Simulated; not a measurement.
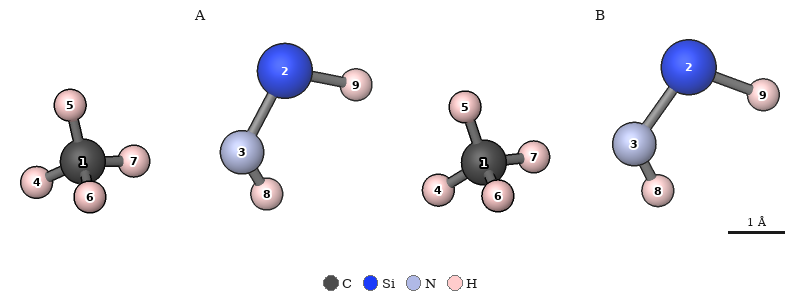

Two geometries of CH6NSi (charge −1), drawn at one scale. One is the start of a relaxation, the other its converged end. Style: ball-and-stick. Shown at a tilt.

Theory: RKS PBE0-D4/def2-TZVPD. (force threshold 0.005 eV/Å; at most 200 steps)

### Which geometry has the lower energy?

Structure A is the relaxed one. The largest move after the best rigid fit is that of H9, 0.25 Å. By element the largest moves are H 0.25 Å, N 0.21 Å, Si 0.11 Å, C 0.03 Å. Among the contacts that change: Si2–N3 1.700 → 1.662 Å, C1–H7 1.119 → 1.098 Å, Si2–H9 1.620 → 1.600 Å, N3–H8 1.033 → 1.018 Å. Over 23 accepted moves (26 points after the start) the energy falls by 4.66 kJ/mol. The largest force component goes from 0.94 to 0.0024 eV/Å. The line search rejected the trial steps at points 2, 9, 16 of the run, counted from 0. The forces were under the threshold at step 15 (counted from 0), but the run went on from there. Cost: 83 s on 2 threads of Arm Neoverse V1, with other jobs on the host.

Limits of the set-up: the start holds two separate molecules, 2.2 Å apart at their closest, whose relative position is a soft coordinate.
